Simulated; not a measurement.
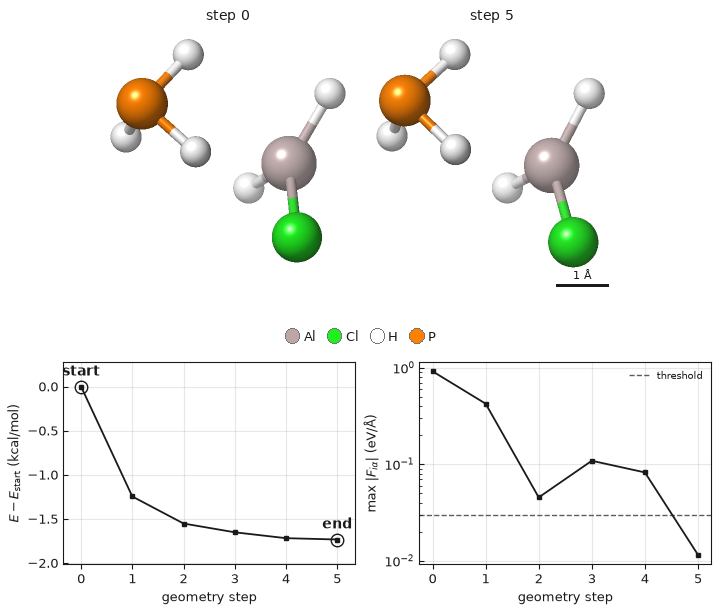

First and last geometry of a relaxation of AlPH₅Cl, with the history of the run. A ball-and-stick model, seen from a free direction.

The run was meant to prepare an end point of a later path (reaction) calculation, from a guessed geometry; whether the relaxed structure still is that end point isn't judged here.

Theory: RKS B3LYP-D4/def2-SVP. Set-up: no spin polarisation; force threshold 0.03 eV/Å; at most 50 steps.

Question: What do the curves and the structures tell?

Answer: It converged. After 5 geometry steps the energy has fallen by 1.73 kcal/mol. The largest force component goes from 0.92 to 0.012 eV/Å. The Cl atom moves most after the best rigid fit: 0.29 Å. Largest moves by element: Cl 0.29 Å, H 0.15 Å, P 0.10 Å, Al 0.09 Å. Near-neighbour distances that change, for instance: Al–Cl 2.199 → 2.124 Å, Al–P 3.479 → 3.444 Å, H–P 1.426 → 1.432 Å.

| step | E − E(0), kcal/mol | largest force component, eV/Å |
| --- | --- | --- |
| 0 | 0.00 | 0.9169 |
| 1 | -1.25 | 0.4235 |
| 2 | -1.55 | 0.0453 |
| 3 | -1.65 | 0.1085 |
| 4 | -1.72 | 0.0822 |
| 5 | -1.73 | 0.0115 |

Limits of the set-up: the start holds two separate molecules, 2.6 Å apart at their closest, whose relative position is a soft coordinate.

Run time: the B3LYP-D4/def2-SVP relaxation behind this (8 atoms in its input) took 10 s on one thread of Intel Xeon 6975P-C (Granite Rapids), with a peak memory of 0.17 GiB. Launch command: `dft run input.yaml --threads 1 --pin off --max-ram 2048MiB --backend cpu --events-out ev --progress --plain --runs-dir out`. The host was shared, so the time is rough. The program was a development build.
